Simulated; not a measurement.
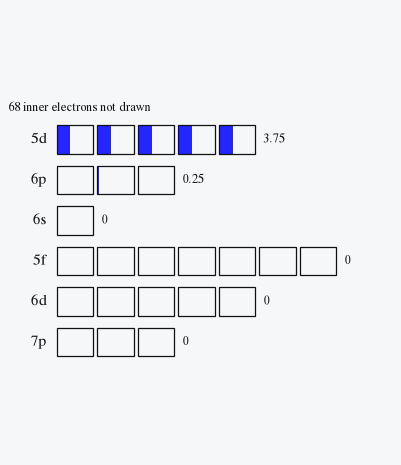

**Figure 1.** The outer shells as the input fills them: a box for each of the 2l + 1 orbitals, shaded by the share of the shell that is filled, with the electron count at the right.

# Atomic calculation, with input and output: Re³⁺

System: the rhenium ion Re³⁺ in the configuration [Xe] 4f14 5d3.75 6p0.25 (5d: 3.75 up, 0 down, 6p: 0.25 up, 0 down).
Method: scalar-relativistic Kohn-Sham, TASK exchange with Perdew-Wang LDA correlation, spin-polarised, spherical densities, finite nucleus (the in-house radial solver).

### Input
```
Z 75
configuration [Xe] 4f14 5d3.75 6p0.25 6s0 5f0 6d0 7p0
relativity scalar-relativistic
functional task,pw
spin polarised
nucleus finite rms 5.3698 fm
c 137.035999084
```

Energies in input and log are in hartree, lengths in bohr (the nuclear radius in fm).

### Log
```
1s      1   1.0000       -2637.40809300
2s      1   1.0000        -459.49348741
2p      1   3.0000        -401.18239725
3s      1   1.0000        -107.68418474
3p      1   3.0000         -90.43123733
3d      1   5.0000         -70.78744766
4s      1   1.0000         -23.61722074
4p      1   3.0000         -17.92645956
4d      1   5.0000         -10.74220709
4f      1   7.0000          -2.74063170
5s      1   1.0000          -4.45085087
5p      1   3.0000          -2.99958139
5d      1   3.7500          -1.30973886
6p      1   0.2500          -0.74856666
6s      1   0.0000          -1.10463208
5f      1   0.0000          -0.31612422
6d      1   0.0000          -0.41194190
7p      1   0.0000          -0.36120424
1s      2   1.0000       -2637.40894435
2s      2   1.0000        -459.48085670
2p      2   3.0000        -401.17240804
3s      2   1.0000        -107.68103477
3p      2   3.0000         -90.42761802
3d      2   5.0000         -70.77944292
4s      2   1.0000         -23.60959311
4p      2   3.0000         -17.91969988
4d      2   5.0000         -10.73318481
4f      2   7.0000          -2.71777703
5s      2   1.0000          -4.37388770
5p      2   3.0000          -2.87771745
5d      2   0.0000          -1.09176792
6p      2   0.0000          -0.66451414
6s      2   0.0000          -0.89106873
5f      2   0.0000          -0.32600432
6d      2   0.0000          -0.43873766
7p      2   0.0000          -0.33984710
Etot -16687.257718566238
Ekin 18433.07811983037
Encl -41225.76168891264
Eh 6432.951751276318
Exc -327.52590076029026
err 2.742487561275353e-06
it 15
```

### Orbitals

```tsv
orbital	occupation	energy (eV)	⟨r⟩ (bohr)	outer maximum (bohr)
1s down	1	−71767.6	0.01805	0.0112
1s up	1	−71767.5	0.01805	0.0112
2s up	1	−12503.5	0.07627	0.0645
2s down	1	−12503.1	0.07627	0.0645
2p up	3	−10916.7	0.06838	0.0530
2p down	3	−10916.5	0.06838	0.0530
3s up	1	−2930.2	0.1975	0.182
3s down	1	−2930.2	0.1975	0.182
3p up	3	−2460.8	0.1980	0.180
3p down	3	−2460.7	0.1980	0.180
3d up	5	−1926.2	0.1794	0.147
3d down	5	−1926.0	0.1794	0.147
4s up	1	−642.657	0.4414	0.413
4s down	1	−642.450	0.4415	0.413
4p up	3	−487.804	0.4693	0.433
4p down	3	−487.620	0.4693	0.433
4d up	5	−292.310	0.5007	0.444
4d down	5	−292.065	0.5005	0.444
5s up	1	−121.114	1.041	0.941
5s down	1	−119.020	1.030	0.936
5p up	3	−81.623	1.203	1.06
5p down	3	−78.307	1.178	1.05
4f up	7	−74.576	0.5811	0.417
4f down	7	−73.954	0.5749	0.417
5d up	3.75	−35.640	1.630	1.36
6p up	0.25	−20.370	3.004	2.70
```

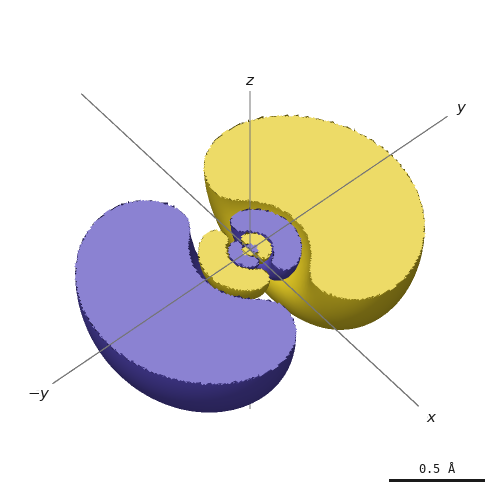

**Figure 2.** One occupied orbital of up spin is shown. The surface of constant |ψ| that holds about 85 % of the electron is drawn, yellow where ψ is positive and blue where it is negative, with the half in front of the xy plane cut away and the cut face painted. The radial function comes from the spherical calculation and is multiplied by a real spherical harmonic; the overall sign is chosen so that the largest lobe of P(r) is positive; at the scalar-relativistic level it is the large component. It is 5p(y) of up spin. It has the nodal plane xz and 3 radial nodes, at r = 0.0777, 0.226 and 0.560 bohr. The outermost maximum of P² lies at 1.06 bohr, ⟨r⟩ = 1.20 bohr, 90 % of the charge lies within 1.75 bohr, and the eigenvalue is −81.6 eV, with 3 electrons in the shell for this spin.

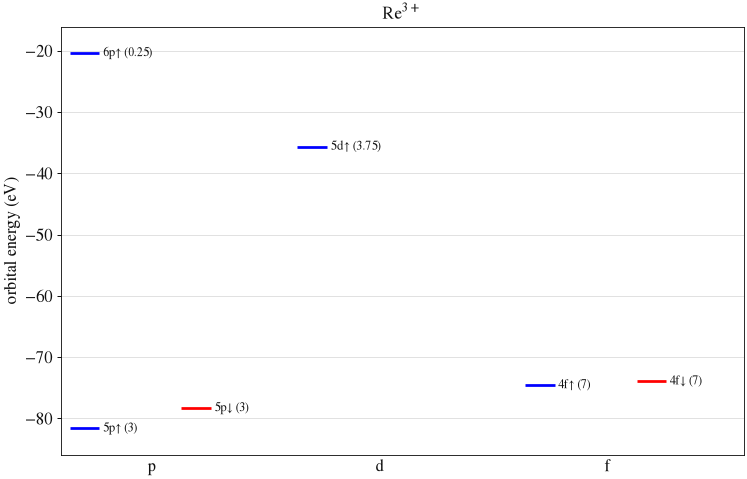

**Figure 3.** The outer levels are drawn by angular momentum (occupations in brackets, up spins at the left of each column and down spins at the right). The highest occupied level is 6p up at −20.4 eV. The highest 4 occupied levels, from the top down, are 6p up (−20.4 eV), 5d up (−35.6 eV), 4f down (−74.0 eV), 4f up (−74.6 eV). The largest exchange splitting (down less up) among the shells drawn in both spins is that of 5p, 3.32 eV.

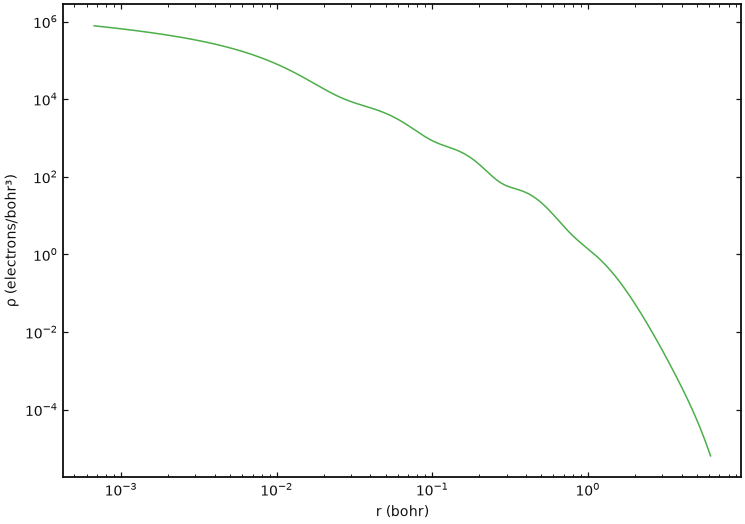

**Figure 4.** The electron density ρ(r) on a logarithmic scale. The density falls from 780000 electrons/bohr³ at the inner end (r = 0.00067 bohr) to 0.001 at r = 3.53 bohr, a common measure of the size of an atom or ion. The highest occupied orbital, 6p up (⟨r⟩ = 3.00 bohr, −20.4 eV), is also the most diffuse and sets the fall-off far out: over the last part drawn ln ρ falls by 1.9 per bohr, against 2√(−2ε) = 2.4 for the pure exponential. The steps in the slope mark the shells; the radial density has its minima at 0.023, 0.10 and 0.29 bohr.

### Summary

```
                       quantity                      value
                        outcome                  converged
                   total energy        −16687.2577 hartree
                 kinetic energy         18433.0781 hartree
        electron–nucleus energy        −41225.7617 hartree
                 Hartree energy          6432.9518 hartree
    exchange–correlation energy        −327.525901 hartree
radius at density 0.001 e/bohr³                  3.53 bohr
                 SCF iterations                         15
                       hardware  1 CPU thread, shared host
```

Cost: the run behind this needed 0.32 s of wall time on one thread (processor not recorded).
